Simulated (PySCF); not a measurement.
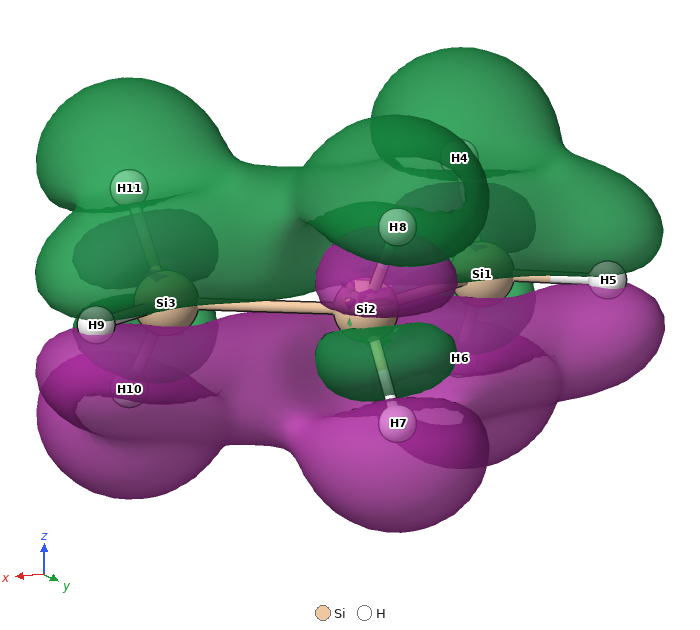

H8Si3, SMILES `[SiH3][SiH2][SiH3]`. Change of the electron density in a uniform field of 0.21 V/Å, surfaces at ±0.0008 e/Å³ (green: gain, purple: loss).

PySCF calculation, PBE0/def2-SVPD, gas phase; geometry: GFN2-xTB. No frequency check shows the geometry to be a minimum.

Geometry (Å), atoms numbered from 1:

```
Si1     -1.9641   -0.3912    0.0010
Si2     -0.0000    0.8332    0.0000
Si3      1.9641   -0.3911   -0.0010
H4      -2.0535   -1.2650    1.1744
H5      -3.1833    0.4207   -0.0097
H6      -2.0547   -1.2650   -1.1723
H7      -0.0005    1.7529   -1.1517
H8       0.0005    1.7528    1.1517
H9       3.1833    0.4207    0.0098
H10      2.0535   -1.2650   -1.1744
H11      2.0547   -1.2650    1.1723
```

The field was applied in both directions; the picture shows the one opposite to the script's first.

Along which Cartesian direction does the field point?

Answer. Along −z: electrons gather on the +z side, against the field.

What dipole is induced, and what polarisability does it imply?

Answer. The induced dipole is 0.77 D (along the field); α along this axis, from the fields in both directions, is 76 bohr³ (11.3 Å³).

Timing: the PySCF run behind this (11 atoms in its input) took 35 s of wall time on one thread of Intel Xeon Platinum 8259CL (Skylake/Cascade Lake). The host was shared with other jobs, which can slow a run.
